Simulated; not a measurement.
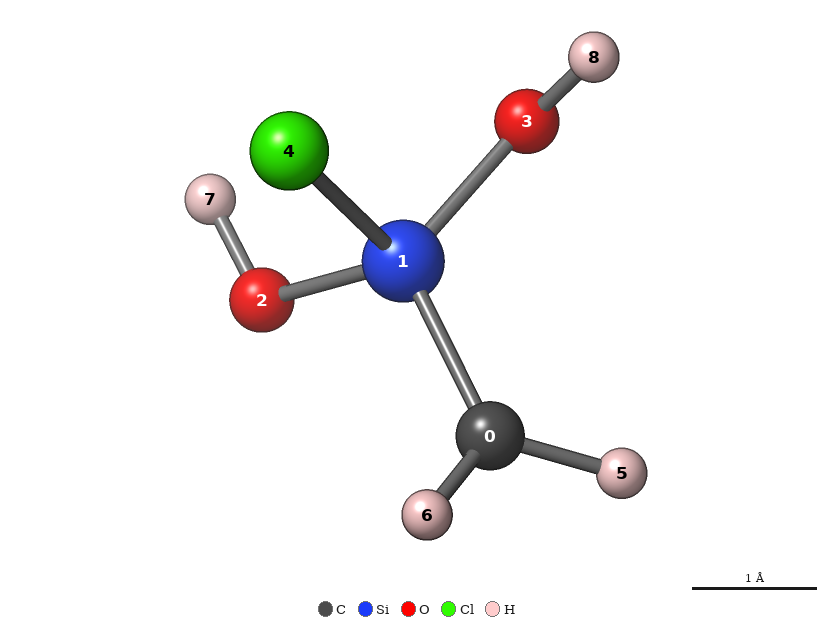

The picture shows the input geometry. Atoms are numbered from 0, in the order of the input.

Input file:

```yaml
crystal:
  periodic: [false, false, false]
  atoms:
    - {symbol: C, position_ang: [-0.350500, 0.783800, -1.218300]}
    - {symbol: Si, position_ang: [0.106400, -0.209300, 0.125000]}
    - {symbol: O, position_ang: [0.208100, -1.803700, -0.235600]}
    - {symbol: O, position_ang: [-0.689000, 0.010200, 1.500000]}
    - {symbol: Cl, position_ang: [1.984200, 0.428400, 0.575400]}
    - {symbol: H, position_ang: [-1.406500, 1.232500, -1.261800]}
    - {symbol: H, position_ang: [0.306600, 1.012000, -2.047300]}
    - {symbol: H, position_ang: [0.510500, -2.345500, 0.529200]}
    - {symbol: H, position_ang: [-0.581300, 0.845300, 2.016200]}
basis:
  gaussian: {orbitals: def2-SVP}
magnetization: {spin_polarized: true, initial_magnetization: 1}
hamiltonian: {xc: pbe, dispersion: d4}
relax: {f_tol: 0.03, max_steps: 200}
```

It was started with:

```sh
dft run in.yaml --threads 2 --pin off --events-out ev --progress --plain --max-ram 32768MiB --backend cpu
```

Result (its end):

```
1067 factors; their error is unknown
mean field -25573.49161283 eV, -939.8084824361 hartree, gradient 1.5e-5 eV, S^2 0.753132; 1 other end points of the search recorded, 0 dependent functions left out
the calculation of the forces begins
reference -25573.49164426 eV, -939.8084835912 hartree; 29, 28 occupied and 69, 70 virtual orbitals, 1067 factors
Total energy: -25573.71241425 eV, -939.8165967387 hartree
Atom 0 at    -0.389142     0.797018    -1.279621 Å, force     0.001571     0.008203    -0.002797 eV/Å
Atom 1 at     0.199655    -0.169233     0.169055 Å, force     0.001166    -0.015423    -0.004789 eV/Å
Atom 2 at     0.194826    -1.784142    -0.221239 Å, force    -0.000211     0.008257     0.002768 eV/Å
Atom 3 at    -0.746128     0.024642     1.532927 Å, force    -0.003344    -0.004708     0.013979 eV/Å
Atom 4 at     2.138919     0.476039     0.635117 Å, force    -0.000122     0.006083    -0.002676 eV/Å
Atom 5 at    -1.448710     1.085561    -1.385677 Å, force    -0.000393     0.001225    -0.009312 eV/Å
Atom 6 at     0.280219     1.126078    -2.091448 Å, force     0.000450    -0.003431     0.002278 eV/Å
Atom 7 at     0.370725    -2.383719     0.526311 Å, force    -0.001307    -0.003440    -0.002074 eV/Å
Atom 8 at    -0.511866     0.781457     2.097374 Å, force     0.002188     0.003232     0.002621 eV/Å
Dipole moment:    -0.133165     0.135519     0.161608 e Å
```

Time and hardware: the run behind this (9 atoms in its input) took 17 s of wall time on 2 threads of AMD EPYC 7R13. The host was shared, and the program was a development build.
